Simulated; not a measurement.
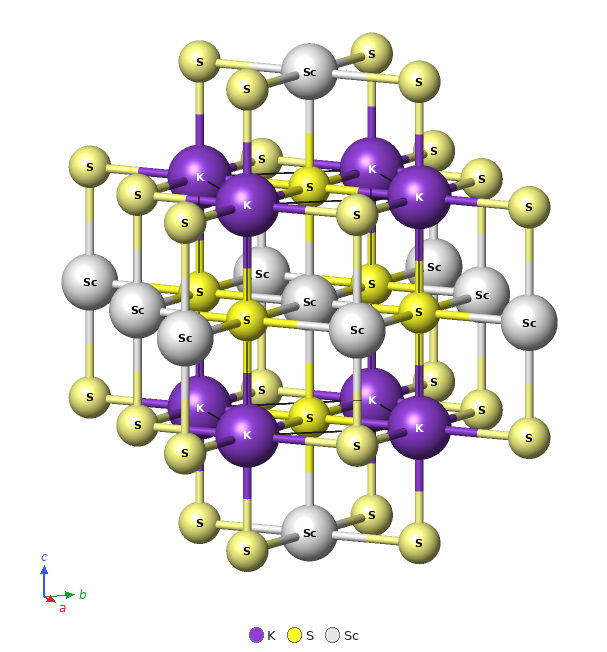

The image is a ball-and-stick drawing of a crystal, viewed slightly off an axis. The wireframe shows the conventional unit cell. The first bonded neighbours in the surrounding cells are also shown, in fainter colours.

KScS$_{2}$, space group P4/mmm (No. 123), a = 4.156 Å, b = 4.156 Å, c = 5.443 Å, α = 90.00°, β = 90.00°, γ = 90.00°. Starting structure: a structure type filled with these elements by a generator (whether the compound takes this form wasn't checked). The cell was then strained or its atoms displaced on purpose. It was run through an electronic-structure code as a DFT input.

This one geometry was computed with an electronic-structure code (DFT, plane waves, PAW) at three levels of theory: r2SCAN, HSE06 and PBE. It was relaxed with r2SCAN and then strained.

### How does the band gap change with the level of theory?

PBE: a gap of 0.32 eV, direct; r2SCAN: a gap of 0.55 eV, direct; HSE06: a gap of 1.17 eV, direct.

### Collect the results in a table.

| level | cutoff (eV) | k-mesh of the run's cell | gap (eV) | pressure (GPa) |
| --- | --- | --- | --- | --- |
| r2SCAN | 500 | 6×6×6 | 0.55 | -2.6 |
| HSE06 | 420 | 4×4×4 | 1.17 | -3.0 |
| PBE | 420 | 6×6×6 | 0.32 | -1.8 |

Gaps are taken on the k-mesh, the band path or extra points of each run.

Wall-clock times with 4 atoms in the input: PBE single point, 1.6 s; r2SCAN single point, 3.8 s; HSE06 single point, 33 s. They ran on 4 threads (processor not recorded). Launch command: `dft run input.yaml --threads 4 --pin off --max-ram 3686MiB --backend cpu --events-out ev --progress --plain --runs-dir out`. This isn't a like-for-like benchmark. The program was a development build.
